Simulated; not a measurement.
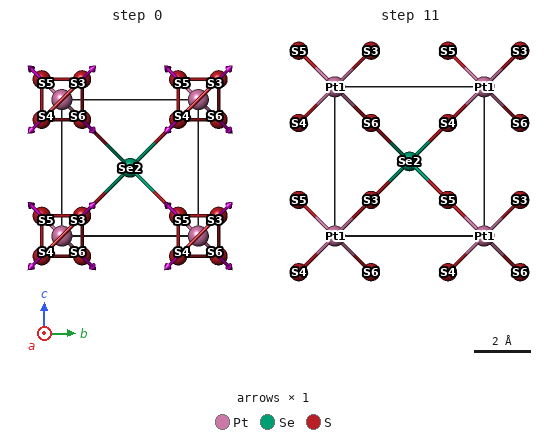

The structure of crystalline PtSeS₄ (a generated structure, set up in P-43m) (coarse preliminary run) before (left) and after (right) a relaxation, at one scale. The purple arrows give the displacements (the part carried along by the change of the cell is left out), at their true length.

The picture is a ball-and-stick view of the cell of the calculation, seen along the a axis.

These are results of DFT PBE, scalar-relativistic, plane waves, PAW, not measurements.

The input:
```yaml
crystal:
  lattice:
    - [4.89788492, 0.0, 0.0]
    - [0.0, 4.89788492, 0.0]
    - [0.0, 0.0, 4.89788492]
  atoms:
    - { symbol: Pt, position: [0.0, 0.0, 0.0] }
    - { symbol: Se, position: [0.5, 0.5, 0.5] }
    - { symbol: S, position: [0.148, 0.148, 0.148] }
    - { symbol: S, position: [0.148, 0.852, 0.852] }
    - { symbol: S, position: [0.852, 0.852, 0.148] }
    - { symbol: S, position: [0.852, 0.148, 0.852] }
basis:
  ecutwfc: 420
kpoints:
  mp_grid: { grid: [4, 4, 4] }
hamiltonian:
  xc: pbe
scf:
  occupations: { method: gaussian, width: 0.1 }
  lower_state_search: "off"
output:
  forces: true
  stress: true
  eigenvalues: true
relax:
  adjacent_minimum: "off"
  f_tol: 0.04
  max_steps: 70
  cell: { stress_tol: 0.4 }
```

Run as
```bash
dft run input.yaml --threads 1 --pin off --max-ram 2560MiB --backend cpu --events-out ev --progress --plain --runs-dir out
```

Q: What changed between the two?

A: The energy falls by 35503 meV per atom in 10 accepted moves (11 points after the start). Largest force component: 130 eV/Å at the start, 0.00051 eV/Å at the end. The pressure goes from 522.44 to −0.10 GPa. The SCF was repeated once at an unchanged geometry on a basis and grid sized afresh for the cell, which shifted the energy by 2.3 meV per atom at most. The largest moves relative to the cell, 0.87 Å, are those of S3, S4, S5 and S6. S4 goes along [1 −1 −1]. Se and Pt stay in place. The drawn cell changes as follows: a = b = c 4.898 → 5.354 Å (+9.3 %); the volume changes by +30.6 %. Some distances before and after: S3–S4 2.050 → 3.668 Å, Pt1–S3 1.256 → 2.246 Å, Se2–S3 2.986 → 2.391 Å. Near contacts open, among them: S3–S4 (2.05 → 3.67 Å), S3–S5 (2.05 → 3.67 Å), S3–S6 (2.05 → 3.67 Å), S4–S5 (2.05 → 3.67 Å). The space group stays P-43m (No. 215). Cost: 38 s on 1 thread of Intel(R) Xeon(R) Platinum 8488C (Sapphire Rapids), on a shared host, peak memory 0.41 GiB.
